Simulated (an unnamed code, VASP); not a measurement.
# Si5H (H-terminated Si(111)): VASP beside the unnamed code, part 2 of 2

One calculation is typed for both programs; each brings its own data sets and cutoff. How far apart do they land?  The structure shown is the end of the VASP relaxation below.

VASP 6.6.1 and the unnamed code.

So far: The starting structure; VASP: relaxation, PBE.

### 3. The unnamed code: single point, PBE

Level of this step: the unnamed code beside VASP: Kohn-Sham DFT, plane waves, PBE (unnamed code).

The unnamed code runs on its default PAW (the set named soft_2) files.

The same cell, functional, mesh and smearing now go to the unnamed code, which takes its cutoff from its data sets.

input.yaml reads:

```yaml
crystal:
  lattice:
    - [3.86694683, 0.0, 0.0]
    - [1.93347342, 3.34887419, 0.0]
    - [0.0, 0.0, 32.35873268]
  atoms:
    - { symbol: Si, position: [0.33333333, 0.33333333, 0.29333126] }
    - { symbol: Si, position: [0.66666667, 0.66666667, 0.3169535] }
    - { symbol: Si, position: [0.66666667, 0.66666667, 0.39014432] }
    - { symbol: Si, position: [0.0, 0.0, 0.41461915] }
    - { symbol: Si, position: [0.0, 0.0, 0.48779678] }
    - { symbol: Si, position: [0.33333333, 0.33333333, 0.51220322] }
    - { symbol: Si, position: [0.33333333, 0.33333333, 0.58538085] }
    - { symbol: Si, position: [0.66666667, 0.66666667, 0.60985568] }
    - { symbol: Si, position: [0.66666667, 0.66666667, 0.6830465] }
    - { symbol: Si, position: [0.0, 0.0, 0.70666874] }
    - { symbol: H, position: [0.33333333, 0.33333333, 0.24675175] }
    - { symbol: H, position: [0.0, 0.0, 0.75324825] }
hamiltonian:
  xc: pbe
  pseudopotentials: { kind: paw }
kpoints:
  mp_grid: { grid: [9, 9, 1] }
scf:
  occupations: { method: gaussian, width: 0.03 }
  n_extra_bands: 7
efield:
  axis: 3
  dipole_correction: true
  ramp_width: 0.04
output:
  forces: true
  eigenvalues: true
```

Launch:

```console
$ dft run input.yaml --threads 4 --pin off --max-ram 9216MiB --backend cpu --events-out ev --progress --plain --runs-dir out
```

Numbers of over 12 decimals in the logs are rounded to 6 here.

Output:

```text
scf.n_extra_bands = 7 over 21 filled bands (N_el = 42.0): the run solves 28 bands
Engine: dft, aarch64-unknown-linux-gnu
Pseudopotentials: kind: paw
Pseudopotential: Si, paw, valence charge 4, recommended cutoff 420 eV (normal), Si.paw
Pseudopotential: H, paw, valence charge 1, recommended cutoff 420 eV (normal), H.paw
Functional definition: PBE
  parameter kappa = 0.804
  parameter beta = 0.066725
  exchange = pbe_x(kappa = kappa, mu = beta*pi^2/3)
  correlation = pbe_c(beta = beta)
Crystal: 12 atoms, lattice volume = 419.043 Å³
Basis set: ecut = 420 eV, 8269 PW (Γ), exchange–correlation on 54×54×450 points (8 copies of the dense FFT grid, shifted against one another)
Bands: 28, of which v1, the nominal top of the filled ones, is band 21 counted from 1 (20 counted from 0)
Symmetry: 6 space group operations
k-points: 12 of 81 (time reversal used)
Non-local potential: Si, projectors of the file, l = 0: 2, l = 1: 2, l = 2: 2
Non-local potential: H, projectors of the file, l = 0: 2, l = 1: 1
PAW form: soft (Blöchl's): semilocal exchange-correlation on the pseudo side does not see the compensation charge
PAW one-centre angular grid: Si, 110 points (default); XC on 64 Gauss nodes
PAW one-centre angular grid: H, 110 points (default); XC on 64 Gauss nodes
Initial density: superposition of atomic densities (neutral atoms: chi_scale 0, normalization atom), corrected by the library's trained network
Initial wavefunctions: pseudopotential atomic-orbital guess
Functional: x = pbe(κ = 0.804, μ = 0.219515), c = pbe(β = 0.066725)
SCF iter   1: F=—  HF=-6389.688535 eV  |F-HF|=—  |Δ(HF+E_count)|=         —  Δρ=1.81e-3  dr2=1.63e-1  ethr=1.77e-3  p=0.000 e·Å  D=2.22e-14 V/Å  ΔV_dip=-0.00 eV  dr2_dipole=9.41e-7  V_vac-E_F(+/−)=3.85/3.85 eV  ⟨swp⟩=10.8  Hψ=2348  notcnv=0
efield: sawtooth ramp at fractional position 0.9800 (placed from the atoms, in the widest stretch of the axis that holds none; the zero of the levels goes with the place), width 0.0400; the density the first Hamiltonian is built on has a dipole p = 0.000 e·Å; the dipole correction subtracts the counter field D = 2.22e-14 V/Å, which shifts the + side's vacuum level by -0.00 eV against the − side's; the planar-averaged density in the ramp window peaks in size at 2.1e-6 e/Å³
preconditioner: auto → Resta (q_TF=auto, 1.859 Å⁻¹)  ε∞=3.5  [insulator: Δε(μ)=0.914 eV  Ē_g=7.488 eV  σ=0.030 eV  W_gap=1.00  n_scr=18 (ndim 8)  ℏωp=11.8 eV  f_vac=0.446  D(μ)=0.00/eV (n_scr^D=0)  ε∞_Penn≈3.5  vacuum switching on, ρ_ref=4.1e-3 e/Å³]
SCF iter   2: F=—  HF=-6389.669825 eV  |F-HF|=—  |Δ(HF+E_count)|=   1.87e-2  Δρ=7.41e-4  dr2=1.57e-2  ethr=3.87e-4  p=-0.000 e·Å  D=-1.27e-4 V/Å  ΔV_dip=0.00 eV  dr2_dipole=2.85e-6  V_vac-E_F(+/−)=4.30/4.30 eV  ⟨swp⟩=3.2  Hψ=555  notcnv=0  defer=23
SCF iter   3: F=—  HF=-6389.668680 eV  |F-HF|=—  |Δ(HF+E_count)|=   1.15e-3  Δρ=3.66e-4  dr2=9.48e-4  ethr=3.75e-5  p=0.000 e·Å  D=4.35e-5 V/Å  ΔV_dip=-0.00 eV  dr2_dipole=2.46e-7  V_vac-E_F(+/−)=4.23/4.23 eV  ⟨swp⟩=2.6  Hψ=459  notcnv=0  defer=23
SCF iter   4: F=—  HF=-6389.668986 eV  |F-HF|=—  |Δ(HF+E_count)|=   3.06e-4  Δρ=1.44e-4  dr2=1.78e-4  ethr=2.26e-6  p=-0.000 e·Å  D=-7.69e-5 V/Å  ΔV_dip=0.00 eV  dr2_dipole=9.90e-7  V_vac-E_F(+/−)=4.27/4.26 eV  ⟨swp⟩=2.4  Hψ=517  notcnv=0  defer=23
SCF iter   5: F=—  HF=-6389.669065 eV  |F-HF|=—  |Δ(HF+E_count)|=   7.86e-5  Δρ=3.20e-5  dr2=1.44e-5  ethr=4.23e-7  p=0.000 e·Å  D=1.70e-4 V/Å  ΔV_dip=-0.01 eV  dr2_dipole=4.86e-6  V_vac-E_F(+/−)=4.28/4.29 eV  ⟨swp⟩=2.1  Hψ=492  notcnv=0  defer=23
SCF iter   6: F=—  HF=-6389.668956 eV  |F-HF|=—  |Δ(HF+E_count)|=   1.09e-4  Δρ=1.93e-5  dr2=1.82e-5  ethr=3.43e-8  p=-0.001 e·Å  D=-2.68e-4 V/Å  ΔV_dip=0.01 eV  dr2_dipole=1.16e-5  V_vac-E_F(+/−)=4.29/4.28 eV  ⟨swp⟩=2.5  Hψ=538  notcnv=0  defer=23
SCF iter   7: F=—  HF=-6389.668954 eV  |F-HF|=—  |Δ(HF+E_count)|=   1.79e-6  Δρ=5.05e-6  dr2=2.24e-7  ethr=3.43e-8  p=0.000 e·Å  D=1.13e-5 V/Å  ΔV_dip=-0.00 eV  dr2_dipole=1.73e-8  V_vac-E_F(+/−)=4.29/4.29 eV  ⟨swp⟩=1.8  Hψ=358  notcnv=0  defer=23
SCF iter   8: F=-6389.668954 eV  HF=-6389.668954 eV  |F-HF|=9.40e-10  |Δ(HF+E_count)|=   3.40e-8  Δρ=1.16e-6  dr2=1.22e-8  ethr=2.38e-10  p=-0.000 e·Å  D=-3.85e-8 V/Å  ΔV_dip=0.00 eV  dr2_dipole=9.46e-11  V_vac-E_F(+/−)=4.29/4.29 eV  ⟨swp⟩=15.5  Hψ=1888  notcnv=0
SCF 1 converged in 8 iterations: F = -6389.668954 eV  dr2 = 1.22e-8
  greatest PAW one-centre occupation: 0.633 electrons in one spin orbital (limit 2), on the Si atom at site 4 (counted from 0), in its partial waves of l = 0
SCF converged after 8 iterations
Free energy (F): -6389.668954 eV
Harris-Foulkes:  -6389.668954 eV  (|F-HF|=9.40e-10)
Internal energy: -6389.668954 eV  (E = F + TS)
E sigma→0 (E₀):  -6389.668954 eV
Fermi energy:    1.003492 eV
Dipole field:    D = -0.000009 V/Å  (p = -0.000021 e·Å, saw-weighted, corrected)
Work function:   Φ+ = 4.2907 eV   Φ− = 4.2902 eV
Levels:          The Fermi level and band energies are counted from a zero that moves with the ramp; work functions are not
--- Per-component energies (eV) ---
  E_band       = -183.524853
  E_kinetic    = 427.361256
  E_local      = -16374.001329  (includes V_loc(G=0)·N_el)
  E_nonlocal   = 262.000038
  E_hartree    = 8007.612184
  E_xc         = -567.912888
  E_vxc        = -487.963083  (∫ρ·V_xc dr)
  E_paw        = -5128.951238  (= ΣΔE_a)
  E_vpaw       = -26.140730  (= ΣTr[D̂ρ^β])
  E_aug_tail   = -0.002388  (compensation charges beyond the density's cutoff)
  E_efield     = 0.000000  (sawtooth field / dipole correction)
  E_vefield    = 0.000000  (∫n·V_field dr)
  E_ewald      = 6984.225411
  E_smearing   = -0.000000  (= −TS)
  E_closure    = -0.000000  (closes the sum)
  Σ components = -6389.668954   (vs F -6389.668954, Δ=0.00e0)
--- Forces (eV/Å), atoms counted from 1 ---
  atom   1  Si    -0.00000000     0.00000000    -0.01273770
  atom   2  Si     0.00000000     0.00000000     0.00461277
  atom   3  Si    -0.00000000     0.00000000    -0.01376564
  atom   4  Si     0.00000000     0.00000000    -0.01126012
  atom   5  Si    -0.00000000    -0.00000000    -0.00186351
  atom   6  Si     0.00000000     0.00000000     0.00187956
  atom   7  Si    -0.00000000     0.00000000     0.01126095
  atom   8  Si     0.00000000     0.00000000     0.01379403
  atom   9  Si    -0.00000000     0.00000000    -0.00462695
  atom  10  Si     0.00000000     0.00000000     0.01272888
  atom  11  H      0.00000000     0.00000000     0.03750561
  atom  12  H     -0.00000000     0.00000000    -0.03750332
  max |Σ_I F_I| component: 2.46e-5 eV/Å
--- Band table (eV; the first three rows and the last of 12) ---
  k-point 0: bands = [... 17 lower, 0.2860, 0.2860, 0.5458, 0.5458, 2.1595, 2.3237, 2.5806, 2.9108, ... 3 higher]
  k-point 1: bands = [... 17 lower, -0.2769, -0.0764, 0.0869, 0.3760, 2.8176, 2.8488, 2.9394, 3.1659, ... 3 higher]
  k-point 2: bands = [... 17 lower, -0.7692, -0.3610, -0.3605, -0.0345, 2.1111, 2.3732, 2.6912, 2.9629, ... 3 higher]
  k-point 11: bands = [... 17 lower, -1.9075, -1.6920, -1.6920, -1.5765, 2.6243, 2.6243, 2.7237, 3.6658, ... 3 higher]
```

Run time: 5.5 s. Hardware: 4 threads of Arm Neoverse V1, shared host; peak memory 0.67 GiB; 21 s of CPU time.

### 4. Comparison

Known differences besides the PAW data sets themselves: the cutoff is 420 eV in the unnamed code and 320 eV in VASP (PREC = Normal); VASP leaves aspherical gradient terms in its spheres out (LASPH is not set), the unnamed code keeps them. Total energies have different zeros and are not compared.

The two programs side by side:

```
              quantity  unnamed  VASP  difference
gap on the k mesh (eV)   0.916  0.921      -0.004
```

At this near-relaxed geometry the largest component of a force difference is 13 meV/Å.

### 5. VASP: band structure, PBE

The same path points are solved in both programs, so levels can be compared one by one.

INCAR reads:

```
SYSTEM = Si5H
PREC = Normal
ENCUT = 320
EDIFF = 1E-06
NELM = 120
ISMEAR = 0
SIGMA = 0.03
LREAL = .FALSE.
ALGO = Fast
GGA = PE
NBANDS = 33
LORBIT = 11
LWAVE = .FALSE.
LCHARG = .TRUE.
KPAR = 4
IDIPOL = 3
LDIPOL = .TRUE.
DIPOL = 0.5 0.5 0.5
LVHAR = .TRUE.
LVACPOTAV = .TRUE.
NEDOS = 1500
```

POSCAR reads:

```
Si5H
1.0
    3.8669468306      0.0000000000      0.0000000000
    1.9334734153      3.3488741904      0.0000000000
    0.0000000000      0.0000000000     32.3587326797
Si H
10 2
Direct
    0.3333333300      0.3333333300      0.2933312560
    0.6666666700      0.6666666700      0.3169535027
    0.6666666700      0.6666666700      0.3901443248
    0.0000000000      0.0000000000      0.4146191463
    0.0000000000      0.0000000000      0.4877967762
    0.3333333300      0.3333333300      0.5122032238
    0.3333333300      0.3333333300      0.5853808537
    0.6666666700      0.6666666700      0.6098556752
    0.6666666700      0.6666666700      0.6830464973
    0.0000000000      0.0000000000      0.7066687440
    0.3333333300      0.3333333300      0.2467517525
    0.0000000000      0.0000000000      0.7532482475
```

KPOINTS reads:

```
Automatic mesh
0
Gamma
9 9 1
0 0 0
```

KPOINTS_OPT reads:

```
Line mode
14
Line-mode
Reciprocal
  0.00000000   0.00000000   0.00000000 GAMMA
  0.00000000  -0.50000000   0.00000000 M

  0.00000000  -0.50000000   0.00000000 M
  0.33333333  -0.33333333   0.00000000 K

  0.33333333  -0.33333333   0.00000000 K
  0.00000000   0.00000000   0.00000000 GAMMA
```

Potentials, in the order of the species: Si and H (PBE family, release 64).

Launch:

```console
$ mpirun -np 4 vasp_std
```

Output:

```text
[... set-up lines as in an earlier step ...]
 entering main loop
       N       E                     dE             d eps       ncg     rms          rms(c)
DAV:   1     0.124245221737E+03    0.12425E+03   -0.11121E+04   792   0.656E+02
DAV:   2    -0.498969701061E+02   -0.17414E+03   -0.16708E+03  1067   0.146E+02
DAV:   3    -0.618184798037E+02   -0.11922E+02   -0.11740E+02   957   0.385E+01
DAV:   4    -0.622328618976E+02   -0.41438E+00   -0.41335E+00  1231   0.855E+00
[...]
RMM:  23    -0.608022310828E+02   -0.41201E-05   -0.11791E-07   474   0.114E-03    0.342E-04
RMM:  24    -0.608022326786E+02   -0.15958E-05   -0.54070E-08   394   0.957E-04    0.490E-04
RMM:  25    -0.608022336082E+02   -0.92968E-06   -0.42741E-08   382   0.922E-04
 -----------------------------------------------------------------------------
|                                                                             |
|           W    W    AA    RRRRR   N    N  II  N    N   GGGG   !!!           |
|           W    W   A  A   R    R  NN   N  II  NN   N  G    G  !!!           |
[...]
-----------------------------------------------------------------------------

   1 F= -.60802234E+02 E0= -.60802234E+02  d E =-.155363E-11
 Start KPOINTS_OPT (optional k-point list driver)
k-point batch [1-12\42]
       N       E                     dE             ncg
DAV:   1     0.666520056802E+02   -0.40949E+04      800
DAV:   2    -0.193729852212E+04   -0.20040E+04     1107
DAV:   3    -0.209478178611E+04   -0.15748E+03      983
DAV:   4    -0.210012102829E+04   -0.53392E+01     1247
[...]
DAV:   8    -0.210021376127E+04   -0.14303E-04     1143
DAV:   9    -0.210021376242E+04   -0.11453E-05      816
DAV:  10    -0.210021376256E+04   -0.14556E-06      679
[...]
k-point batch [37-42\42]
       N       E                     dE             ncg
DAV:   1     0.488452353632E+04   -0.47754E+03      396
DAV:   2     0.383958315671E+04   -0.10449E+04      563
DAV:   3     0.374985106296E+04   -0.89732E+02      503
DAV:   4     0.374634876009E+04   -0.35023E+01      664
DAV:   5     0.374628702596E+04   -0.61734E-01      608
DAV:   6     0.374628377705E+04   -0.32489E-02      688
DAV:   7     0.374628369550E+04   -0.81553E-04      591
DAV:   8     0.374628368897E+04   -0.65292E-05      608
DAV:   9     0.374628368839E+04   -0.58265E-06      512
```

OUTCAR, selected parts (step 5):

```text
  Total       -0.2304673     -0.2304673     -0.7196703      0.0000000      0.0000000      0.0000000
  in kB       -0.8811733     -0.8811733     -2.7516019      0.0000000      0.0000000      0.0000000
  external PRESSURE =      -1.5046495 kB  Pullay stress =       0.0000000 kB

 POSITION                                       TOTAL-FORCE (eV/Angst)
 -----------------------------------------------------------------------------------
      1.93347      1.11629      9.49183        -0.000000      0.000000     -0.001666
      3.86695      2.23258     10.25621         0.000000      0.000000      0.008151
      3.86695      2.23258     12.62458         0.000000     -0.000000     -0.014021
      0.00000      0.00000     13.41655         0.000000      0.000000     -0.011431
      0.00000      0.00000     15.78449         0.000000      0.000000     -0.002082
      1.93347      1.11629     16.57425        -0.000000     -0.000000      0.002082
      1.93347      1.11629     18.94218        -0.000000     -0.000000      0.011431
      3.86695      2.23258     19.73416        -0.000000      0.000000      0.014021
      3.86695      2.23258     22.10252        -0.000000     -0.000000     -0.008151
      0.00000      0.00000     22.86690         0.000000     -0.000000      0.001666
      1.93347      1.11629      7.98457         0.000000     -0.000000      0.027229
      0.00000      0.00000     24.37416        -0.000000     -0.000000     -0.027229
 -----------------------------------------------------------------------------------
    total drift:                                0.000000      0.000000      0.000005

  FREE ENERGIE OF THE ION-ELECTRON SYSTEM (eV)
  ---------------------------------------------------
  free  energy   TOTEN  =       -60.8022336082 eV

  energy  without entropy=      -60.8022336082  energy(sigma->0) =      -60.80223361

[... 2 parts as in an earlier step ...]

[... 1 further part left out ...]
[key lines of the parts left out:]
E-fermi :   0.4757
```

### 6. The unnamed code: band structure, PBE

The same cell, functional, mesh and smearing now go to the unnamed code, which takes its cutoff from its data sets.

input.yaml reads:

```yaml
crystal:
  lattice:
    - [3.8669468306, 0.0, 0.0]
    - [1.9334734153, 3.3488741904, 0.0]
    - [0.0, 0.0, 32.3587326797]
  atoms:
    - { symbol: Si, position: [0.33333333, 0.33333333, 0.293331256] }
    - { symbol: Si, position: [0.66666667, 0.66666667, 0.3169535027] }
    - { symbol: Si, position: [0.66666667, 0.66666667, 0.3901443248] }
    - { symbol: Si, position: [0.0, 0.0, 0.4146191463] }
    - { symbol: Si, position: [0.0, 0.0, 0.4877967762] }
    - { symbol: Si, position: [0.33333333, 0.33333333, 0.5122032238] }
    - { symbol: Si, position: [0.33333333, 0.33333333, 0.5853808537] }
    - { symbol: Si, position: [0.66666667, 0.66666667, 0.6098556752] }
    - { symbol: Si, position: [0.66666667, 0.66666667, 0.6830464973] }
    - { symbol: Si, position: [0.0, 0.0, 0.706668744] }
    - { symbol: H, position: [0.33333333, 0.33333333, 0.2467517525] }
    - { symbol: H, position: [0.0, 0.0, 0.7532482475] }
hamiltonian:
  xc: pbe
  pseudopotentials: { kind: paw }
kpoints:
  mp_grid: { grid: [9, 9, 1] }
  band_path:
    path:
      - [0.0, 0.0, 0.0]
      - [0.0, -0.03846, 0.0]
      - [0.0, -0.07692, 0.0]
      - [0.0, -0.15385, 0.0]
      - [0.0, -0.19231, 0.0]
      - [0.0, -0.26923, 0.0]
      - [0.0, -0.30769, 0.0]
      - [0.0, -0.34615, 0.0]
      - [0.0, -0.42308, 0.0]
      - [0.0, -0.46154, 0.0]
      - [0.0, -0.5, 0.0]
      - [0.02564, -0.48718, 0.0]
      - [0.05128, -0.47436, 0.0]
      - [0.10256, -0.44872, 0.0]
      - [0.12821, -0.4359, 0.0]
      - [0.17949, -0.41026, 0.0]
      - [0.20513, -0.39744, 0.0]
      - [0.25641, -0.37179, 0.0]
      - [0.28205, -0.35897, 0.0]
      - [0.30769, -0.34615, 0.0]
      - [0.33333, -0.33333, 0.0]
      - [0.30769, -0.30769, 0.0]
      - [0.25641, -0.25641, 0.0]
      - [0.23077, -0.23077, 0.0]
      - [0.20513, -0.20513, 0.0]
      - [0.15385, -0.15385, 0.0]
      - [0.12821, -0.12821, 0.0]
      - [0.07692, -0.07692, 0.0]
      - [0.05128, -0.05128, 0.0]
      - [0.0, 0.0, 0.0]
    npoints: 1
scf:
  occupations: { method: gaussian, width: 0.03 }
  n_extra_bands: 12
efield:
  axis: 3
  dipole_correction: true
  ramp_width: 0.04
output:
  forces: true
  eigenvalues: true
  write_density: true
  write_potential: true
  elf: true
  volumetric_format: npy
```

Launch:

```console
$ dft run input.yaml --threads 4 --pin off --max-ram 9216MiB --backend cpu --events-out ev --progress --plain --runs-dir out
```

Output:

```text
[...]
Crystal: 12 atoms, lattice volume = 419.043 Å³
Basis set: ecut = 420 eV, 8269 PW (Γ), exchange–correlation on 54×54×450 points (8 copies of the dense FFT grid, shifted against one another)
Bands: 33, of which v1, the nominal top of the filled ones, is band 21 counted from 1 (20 counted from 0)
Symmetry: 6 space group operations
[...]
k-point 0: bands = [... 17 lower, 0.2860, 0.2860, 0.5458, 0.5458, 2.1595, 2.3237, 2.5806, 2.9108, ... 8 higher]
  k-point 1: bands = [... 17 lower, -0.2769, -0.0764, 0.0869, 0.3760, 2.8176, 2.8488, 2.9394, 3.1658, ... 8 higher]
  k-point 2: bands = [... 17 lower, -0.7693, -0.3610, -0.3605, -0.0345, 2.1111, 2.3732, 2.6912, 2.9629, ... 8 higher]
  k-point 11: bands = [... 17 lower, -1.9075, -1.6920, -1.6920, -1.5765, 2.6243, 2.6243, 2.7237, 3.6658, ... 8 higher]
[key lines of the parts left out:]
SCF converged after 8 iterations
Free energy (F): -6389.668954 eV
Fermi energy:    1.003487 eV
Dipole field:    D = -0.000007 V/Å  (p = -0.000015 e·Å, saw-weighted, corrected)
Work function:   Φ+ = 4.2907 eV   Φ− = 4.2903 eV
```

Wall time 13 s (4 threads); peak memory 0.83 GiB.

### 7. Comparison

The two programs side by side:

```
                     quantity  unnamed  VASP  difference
gap over the path points (eV)   0.917  0.921      -0.004
```

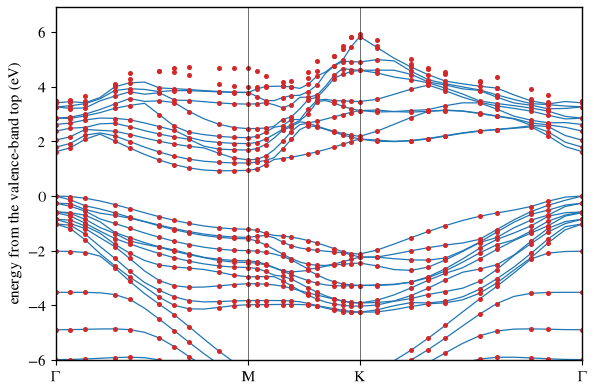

Bands from VASP (lines) and levels from the unnamed code (dots). Dots without a line are higher empty bands that the VASP plot leaves out.

Levels at points of the path, from each program's valence-band top (eV; 4 filled, then empty):

| k (reciprocal lattice) | unnamed code | VASP |
| --- | --- | --- |
| 0.000 0.000 0.000 | -0.26 -0.26 0.00 0.00 1.61 1.78 2.04 | -0.26 -0.26 0.00 0.00 1.62 1.78 2.04 |
| 0.000 -0.038 0.000 | -0.38 -0.28 -0.14 -0.02 1.76 1.92 2.17 | -0.38 -0.28 -0.14 -0.02 1.76 1.92 2.17 |
| 0.000 -0.077 0.000 | -0.55 -0.49 -0.36 -0.08 2.07 2.22 2.43 | -0.55 -0.49 -0.36 -0.08 2.08 2.23 2.43 |
| 0.000 -0.154 0.000 | -1.00 -0.71 -0.62 -0.31 2.01 2.20 2.37 | -1.00 -0.71 -0.62 -0.31 2.01 2.20 2.37 |
| 0.000 -0.192 0.000 | -1.18 -0.81 -0.78 -0.46 1.75 1.99 2.25 | -1.18 -0.81 -0.78 -0.46 1.76 1.99 2.25 |
| 0.000 -0.269 0.000 | -1.51 -1.09 -1.06 -0.76 1.31 1.60 2.00 | -1.51 -1.09 -1.06 -0.76 1.31 1.61 2.00 |
| 0.000 -0.308 0.000 | -1.66 -1.23 -1.19 -0.89 1.14 1.45 1.90 | -1.66 -1.23 -1.19 -0.89 1.15 1.46 1.90 |
| 0.000 -0.346 0.000 | -1.78 -1.35 -1.30 -1.01 1.02 1.34 1.81 | -1.78 -1.35 -1.30 -1.00 1.03 1.35 1.82 |
| 0.000 -0.423 0.000 | -1.95 -1.51 -1.46 -1.16 0.92 1.23 1.56 | -1.94 -1.51 -1.46 -1.16 0.92 1.23 1.57 |
| 0.000 -0.462 0.000 | -1.99 -1.55 -1.50 -1.20 0.92 1.21 1.39 | -1.99 -1.55 -1.50 -1.20 0.93 1.21 1.39 |

At this near-relaxed geometry the largest component of a force difference is 11 meV/Å. Among the levels compared (up to four filled and three empty ones at each point), filled levels agree within 3 meV and empty ones within 6 meV.

### 8. What came out

```
difference in gap on the k mesh (single point, PBE)          : -0.0042 eV
difference in gap over the path points (band structure, PBE) : -0.0044 eV
```

What this shows: The difference in gap over the path points is -0.0044 eV (band structure, PBE), within the 0.08 eV picked in this series as the mark of a large difference. How closely two codes agree says nothing of how well the functional describes the real material.

[Lines on the potential files, build, host, timing and source positions are cut from VASP's logs without a mark.]

[Logs are printed without paths, hosts, clocks, repeated set-up lines and the standing remarks that a program may print on its own settings, such as how far it seeks lower states.]

[Hosts, paths, dates, database ids (printed as entryN), source tags and the programs' standing remarks are cut or masked in the printed files.]
